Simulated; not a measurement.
# Nudged elastic band, with input and output: WH$_{6}$ClOF (part 2 of 2)

The same run, continued: WH$_{6}$ClOF; RKS PBE0/def2-SVP. It belongs to a series of runs on one base structure; here: band between the two ends.

Geometry of the input (Å):
```
W  0.0809  0.1119  0.0728
O  -0.0372  0.5358  1.9560
H  -0.8238  0.4222  2.4973
H  1.2613  -1.0740  -0.1425
H  -1.1928  -0.0336  -0.9781
H  -1.4117  -0.4629  0.5233
H  -0.3739  -1.4166  -0.4169
Cl 0.3789  1.8170  -1.4432
F  2.0583  1.1397  1.0891
H  1.4878  1.1142  1.8555
```

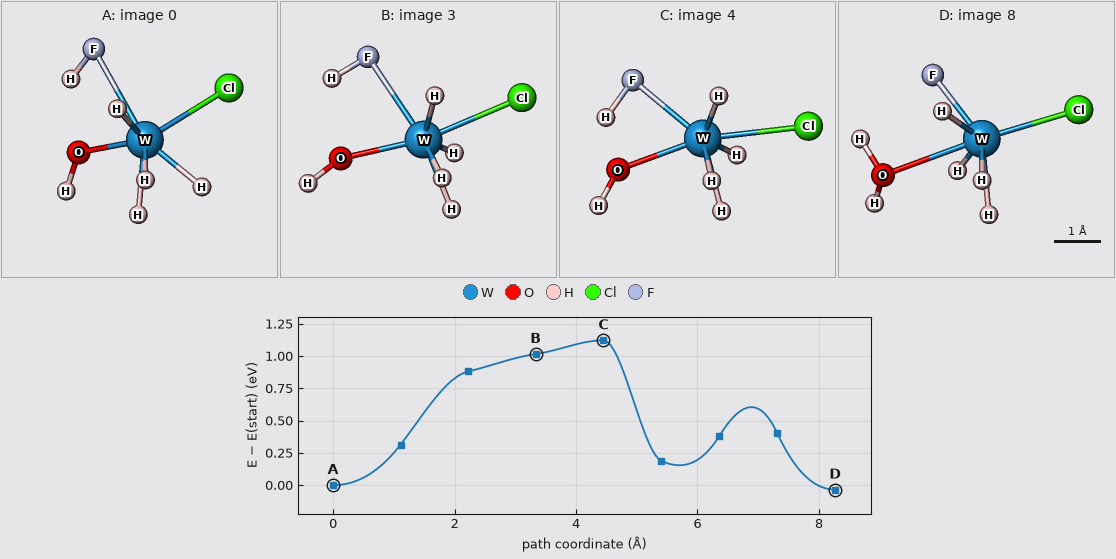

Images of the last band (counted from 0; ball-and-stick, seen at a tilt) above the energy along the path; the line is a cubic interpolation that uses the forces. The highest image is number 4, 1.121 eV above the start and 1.157 eV above the end (the climbing image); the end lies 0.035 eV below the start. A further maximum stands at image 7, 0.401 eV from the start, so the path isn't one elementary step. The path is 8.27 Å long. The band converged in 29 iterations.

```
Total energy: -19192.80151997 eV, -705.3224465108 hartree
Atom 0 at     0.251742     0.299041     0.085810 Å, force    -0.013562     0.003702     0.005971 eV/Å
Atom 1 at     0.025873     0.112120     2.059562 Å, force     0.000504     0.003149    -0.034749 eV/Å
Atom 2 at    -0.585660    -0.344306     2.643631 Å, force     0.006104     0.004051     0.008527 eV/Å
Atom 3 at     1.292459    -0.876849    -0.529007 Å, force     0.005065    -0.004740    -0.006557 eV/Å
Atom 4 at    -0.508541     1.682238    -0.508250 Å, force     0.004715     0.006994    -0.001235 eV/Å
Atom 5 at    -1.403068     0.138187     0.045756 Å, force     0.002850    -0.000671     0.004271 eV/Å
Atom 6 at    -0.470395    -1.197783     0.042188 Å, force     0.000863    -0.010368    -0.001386 eV/Å
Atom 7 at     0.014620     0.150033    -2.259246 Å, force    -0.001487    -0.001158     0.004106 eV/Å
Atom 8 at     1.709661     1.318777     1.341920 Å, force     0.000310    -0.002378    -0.003293 eV/Å
Atom 9 at     1.101207     0.872140     2.091039 Å, force    -0.005364     0.001419     0.024345 eV/Å
Dipole moment:    -0.013578    -0.026735     1.027963 e Å
this run last wrote the band of iteration 29 to [file]
```

### The last band as extended XYZ (Å, eV, eV/Å)
```
10
Properties=species:S:1:pos:R:3:forces:R:3 image=0 energy=-19193.92296
W     0.0809    0.1119    0.0728    0.0060  -0.0076   0.0074
O    -0.0372    0.5358    1.9560    0.0057  -0.0044  -0.0111
H    -0.8238    0.4222    2.4973   -0.0055  -0.0012   0.0050
H     1.2613   -1.0740   -0.1425   -0.0005  -0.0003   0.0029
H    -1.1928   -0.0336   -0.9781   -0.0030   0.0051  -0.0062
H    -1.4117   -0.4629    0.5233   -0.0014   0.0019  -0.0013
H    -0.3739   -1.4166   -0.4169   -0.0005  -0.0005   0.0033
Cl    0.3789    1.8170   -1.4432   -0.0044   0.0025  -0.0022
F     2.0583    1.1397    1.0891   -0.0014   0.0004   0.0061
H     1.4878    1.1142    1.8555    0.0051   0.0042  -0.0039
10
Properties=species:S:1:pos:R:3:forces:R:3 image=1 energy=-19193.60860
W     0.0683    0.1357    0.1076    0.0672   0.0889  -0.0490
O     0.1017    0.2558    2.0543   -0.0033   0.0654  -0.0182
H    -0.6406    0.0807    2.6421   -0.0172   0.0553  -0.0486
H     1.1632   -1.0717   -0.2705   -0.0052  -0.1002   0.1339
H    -1.2346    0.3835   -0.8827   -0.0776  -0.4596  -0.2288
H    -1.4845   -0.3501    0.4650    0.0987   0.0961   0.3028
H    -0.5150   -1.3701   -0.3354   -0.1002   0.1600  -0.1873
Cl    0.7827    1.3406   -1.7353   -0.0296   0.2520   0.0677
F     1.8023    1.5106    1.0745    0.0815  -0.0737   0.0337
H     1.3843    1.2386    1.8939   -0.0144  -0.0842  -0.0063
10
Properties=species:S:1:pos:R:3:forces:R:3 image=2 energy=-19193.04217
W    -0.0525    0.0327    0.1824   -0.0207  -0.0098   0.0215
O     0.1136    0.1231    2.0797    0.0226   0.0042  -0.0053
H    -0.6066   -0.0019    2.7115   -0.0331   0.0564  -0.0207
H     1.0853   -0.9710   -0.5024   -0.0179  -0.0042  -0.0301
H    -1.0744    1.1513   -0.5212   -0.0406  -0.0479  -0.0140
H    -1.6709   -0.3652    0.0351   -0.0089  -0.0272   0.0255
H    -0.4877   -1.5555   -0.1027    0.0044  -0.0155   0.0047
Cl    0.8482    0.9853   -1.8220    0.0531   0.0758   0.0381
F     1.7824    1.4988    1.0460    0.0200  -0.0198  -0.0136
H     1.4905    1.2560    1.9072    0.0210  -0.0120  -0.0061
10
Properties=species:S:1:pos:R:3:forces:R:3 image=3 energy=-19192.90720
W    -0.0035    0.1314    0.1717   -0.0090  -0.0143   0.0402
O    -0.0870    0.0662    2.0478   -0.0042  -0.0317  -0.0193
H    -0.4244   -0.3685    2.8367    0.0093   0.0194   0.0218
H     1.1578   -1.0103   -0.3088   -0.0242  -0.0049   0.0099
H    -0.7103    1.5751   -0.3756   -0.0104  -0.0101   0.0062
H    -1.6304   -0.0304   -0.1642   -0.0172  -0.0135  -0.0181
H    -0.6239   -1.3835   -0.1537   -0.0209  -0.0106  -0.0225
Cl    0.4850    0.4271   -2.1259    0.0418   0.0293   0.0069
F     1.7782    1.4848    1.1112    0.0096   0.0122  -0.0133
H     1.4867    1.2616    1.9741    0.0252   0.0242  -0.0118
10
Properties=species:S:1:pos:R:3:forces:R:3 image=4 energy=-19192.80147
W     0.2517    0.2990    0.0858   -0.0136   0.0037   0.0060
O     0.0259    0.1121    2.0596    0.0005   0.0031  -0.0347
H    -0.5857   -0.3443    2.6436    0.0061   0.0041   0.0085
H     1.2925   -0.8768   -0.5290    0.0051  -0.0047  -0.0066
H    -0.5085    1.6822   -0.5082    0.0047   0.0070  -0.0012
H    -1.4031    0.1382    0.0458    0.0029  -0.0007   0.0043
H    -0.4704   -1.1978    0.0422    0.0009  -0.0104  -0.0014
Cl    0.0146    0.1500   -2.2592   -0.0015  -0.0012   0.0041
F     1.7097    1.3188    1.3419    0.0003  -0.0024  -0.0033
H     1.1012    0.8721    2.0910   -0.0054   0.0014   0.0243
10
Properties=species:S:1:pos:R:3:forces:R:3 image=5 energy=-19193.73488
W     0.3148    0.4063   -0.0186    0.0357   0.0409  -0.0741
O    -0.0403    0.2441    2.1792    0.0088   0.0612   0.0826
H    -0.3667   -0.5331    2.6475    0.0609  -0.0064  -0.0120
H     1.1958   -0.8674   -0.6338   -0.0684  -0.0393  -0.0611
H    -0.6719    1.5662   -0.6903   -0.0596  -0.0551  -0.0620
H    -1.3445    0.2145    0.1702    0.0379   0.0471   0.0896
H    -0.3359   -1.1286    0.2052    0.0565   0.0304   0.1040
Cl    0.2644    0.3156   -2.3921    0.1057   0.0715  -0.0736
F     1.6187    1.3608    0.9913   -0.0052  -0.0086  -0.2337
H     0.7935    0.5751    2.5548   -0.1723  -0.1418   0.2403
10
Properties=species:S:1:pos:R:3:forces:R:3 image=6 energy=-19193.54153
W     0.3584    0.3287   -0.0459    0.1351   0.0237   0.3277
O     0.1589   -0.0437    2.1150   -0.0096   0.0518   0.1028
H    -0.7281   -0.1472    2.4807   -0.0233  -0.0312   0.0646
H     1.3969   -0.8344   -0.7145   -0.1283  -0.0170  -0.7229
H    -0.6807    1.6685   -0.2464   -0.1262   0.0025  -0.6690
H    -1.2761    0.0201    0.2470    0.0635   0.0171   0.0938
H    -0.1642   -1.2694    0.0710    0.0531   0.0048   0.1078
Cl    0.0382    0.4784   -2.3511   -0.0005  -0.0212   0.1882
F     1.6835    1.3038    0.8672    0.0480  -0.0361   0.3287
H     0.6411    0.6489    2.5904   -0.0119   0.0055   0.1783
10
Properties=species:S:1:pos:R:3:forces:R:3 image=7 energy=-19193.52193
W     0.2485    0.3198   -0.3129   -0.1520  -0.0260  -0.3586
O     0.1710   -0.0986    2.0257    0.0150  -0.0648  -0.1217
H    -0.7071   -0.1684    2.4206    0.0303   0.0706  -0.0674
H     1.5468   -0.7617   -0.1212    0.1305   0.0221   0.8222
H    -0.6337    1.6394    0.3095    0.1260  -0.0169   0.7531
H    -1.3166   -0.0494    0.1578   -0.0730  -0.0284  -0.1157
H    -0.1447   -1.2822   -0.0318   -0.0588  -0.0100  -0.1301
Cl    0.0471    0.5159   -2.5032    0.0102   0.0302  -0.2069
F     1.5970    1.3902    0.6163   -0.0561   0.0453  -0.3724
H     0.6195    0.6485    2.4525    0.0280  -0.0221  -0.2024
10
Properties=species:S:1:pos:R:3:forces:R:3 image=8 energy=-19193.95807
W     0.2153    0.3367   -0.2826    0.0265   0.0048   0.0005
O     0.1086   -0.1841    1.9914    0.0119   0.0144  -0.0052
H    -0.6582    0.2391    2.3969   -0.0003   0.0030   0.0101
H     1.4435   -0.6496    0.2703   -0.0057  -0.0044  -0.0014
H    -0.7893    1.3737    0.5647    0.0010  -0.0050   0.0104
H    -1.3626   -0.2133   -0.0450   -0.0033  -0.0005   0.0012
H    -0.1103   -1.3146   -0.2478    0.0000  -0.0037  -0.0002
Cl    0.2344    0.6726   -2.4963    0.0006   0.0006   0.0085
F     1.4701    1.5819    0.5415   -0.0078   0.0034  -0.0111
H     0.8764    0.3111    2.3203   -0.0231  -0.0125  -0.0130
```

### Summary

- outcome: converged
- highest image above the start: 1.121 eV
- highest image above the end: 1.157 eV
- wall time: 10 min (CPU time 20 min)
- peak memory: 0.25 GiB

Whether the highest image is a saddle point, and of what order, was not checked.

Hardware: 2 threads of Arm Neoverse V2. The host was shared with other jobs. The program was a development build.
